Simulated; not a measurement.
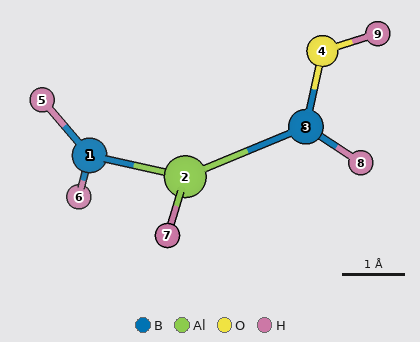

**Figure 1.** The structure (ball-and-stick view, seen at a tilt; atoms are numbered from 1 in the order of the input). Sticks mark near contacts.

# Run report: AlB2H5O, single-point calculation

AlB2H5O, SMILES [BH2][AlH][BH]O, set up with RKS BLYP-d4/cc-pVDZ.

The geometry comes from this level: PBE0-D4/def2-TZVP.

### Input file
```yaml
crystal:
  periodic: [false, false, false]
  atoms:
    - {symbol: B, position_ang: [-0.512778, 0.624481, -2.091496]}
    - {symbol: Al, position_ang: [0.414590, 0.820474, -0.203102]}
    - {symbol: B, position_ang: [0.009904, -0.509362, 1.440802]}
    - {symbol: O, position_ang: [0.724848, -1.657338, 1.557433]}
    - {symbol: H, position_ang: [-0.036624, -0.016106, -2.989404]}
    - {symbol: H, position_ang: [-1.574746, 1.122111, -2.353336]}
    - {symbol: H, position_ang: [1.417741, 2.049400, 0.020435]}
    - {symbol: H, position_ang: [-0.837011, -0.290510, 2.279977]}
    - {symbol: H, position_ang: [0.482477, -2.189550, 2.321692]}
basis:
  gaussian: {orbitals: cc-pVDZ}
hamiltonian: {xc: {name: BLYP}, dispersion: d4}
charge: 1
```

Command:
```bash
dft run in.yaml --threads 2 --pin off --events-out ev --progress --plain --max-ram 4352MiB
```

### The program's output
```
Error: YAML parse error: error: line 16 column 1: unknown field `charge`, expected one of crystal, accuracy, basis, kpoints, hamiltonian, magnetization, projection, total_charge, correlation, batch, efield, external_charges, scf, relax, neb, saddle, md, ramp, phonons, dielectric, real_time, elastic, magnetic_configurations, gw, evaluate, workflow, output, checkpoint, execution
  --> <input>:16:1
   |
14 |   gaussian: {orbitals: cc-pVDZ}
15 | hamiltonian: {xc: {name: BLYP}, dispersion: d4}
16 | charge: 1
   | ^ unknown field `charge`, expected one of crystal, accuracy, basis, kpoints, hamiltonian, magnetization, projection, total_charge, correlation, batch, efield, external_charges, scf, relax, neb, saddle, md, ramp, phonons, dielectric, real_time, elastic, magnetic_configurations, gw, evaluate, workflow, output, checkpoint, execution
```

### Outcome

- outcome: refused by the program
- hardware: 2 threads of Intel Xeon, 15 GiB of memory available, shared host

The input was spoiled on purpose: key. The program refused the input: “YAML parse error: error: line 16 column 1: unknown field `charge`, expected one of crystal, accuracy, basis, kpoints, hamiltonian, magnetization, projection, total_charge, correlation, batch, efield, external_charges, scf, relax, neb, saddle, md, ramp, phonons, dielectric, real_time, elastic, magnetic_configurations, …”

Timing: the run behind this (9 atoms in its input) lasted 0.05 s of wall time on 2 threads of Intel Xeon Platinum 8488C. The machine was shared, and the program was a development build.
